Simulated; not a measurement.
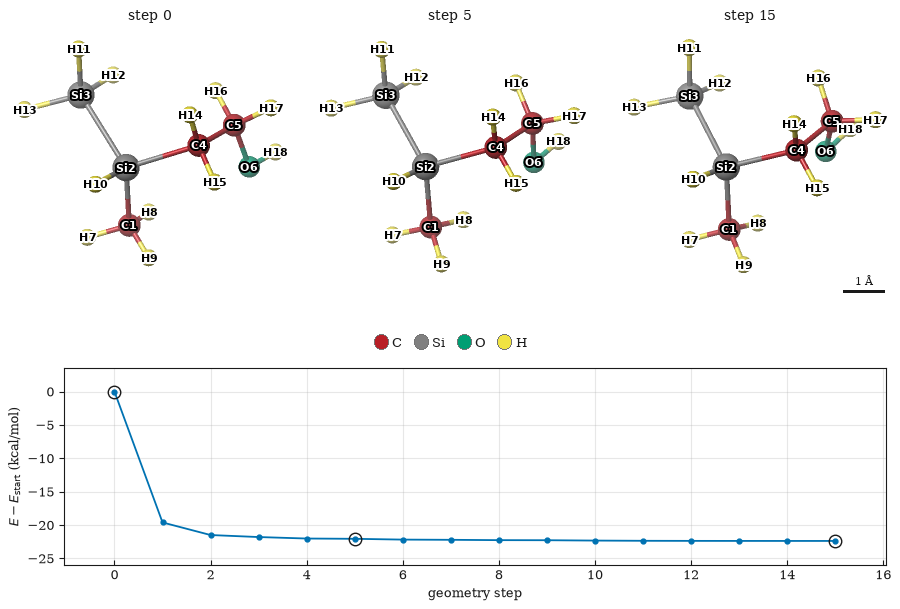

Frames of a relaxation of C$_{3}$H$_{12}$OSi$_{2}$, marked on the history of the run. A ball-and-stick model, seen face on.

The run prepares the start of a later molecular dynamics calculation, from a guessed geometry.

Method: RKS PBE-D4/STO-3G. Settings: no spin polarisation; force threshold 0.02 eV/Å; at most 40 steps.

### Describe the path.

Over 15 geometry steps the energy falls by 22.4 kcal/mol. Largest force component: 4.6 eV/Å at the start, 0.0075 eV/Å at the end. H18 moves most after the best rigid fit: 0.91 Å. Largest moves by element: H 0.91 Å, O 0.76 Å, Si 0.25 Å, C 0.15 Å. Among the contacts that change: C5–O6 1.394 → 1.478 Å, C1–H9 1.020 → 1.103 Å, O6–H18 0.957 → 1.038 Å, C4–C5 1.489 → 1.561 Å. Among the angles between lasting bonds that change: Si2–C4–H14 102.1° → 110.5°, Si2–C4–H15 102.8° → 109.4°, C5–O6–H18 106.9° → 100.9°. Among other motions, groups turn about C4–C5 by about 20°. The run took 2.1 min on 1 thread of Arm Neoverse N1, with other jobs on the host, peak memory 0.14 GiB. From step 0 to 5: H18 moves most (0.58 Å), energy −22.1 kcal/mol. From step 5 to 15: H18 moves most (0.38 Å), energy −0.32 kcal/mol.

Limits of the set-up: STO-3G is a minimal basis, so the numbers are rough.
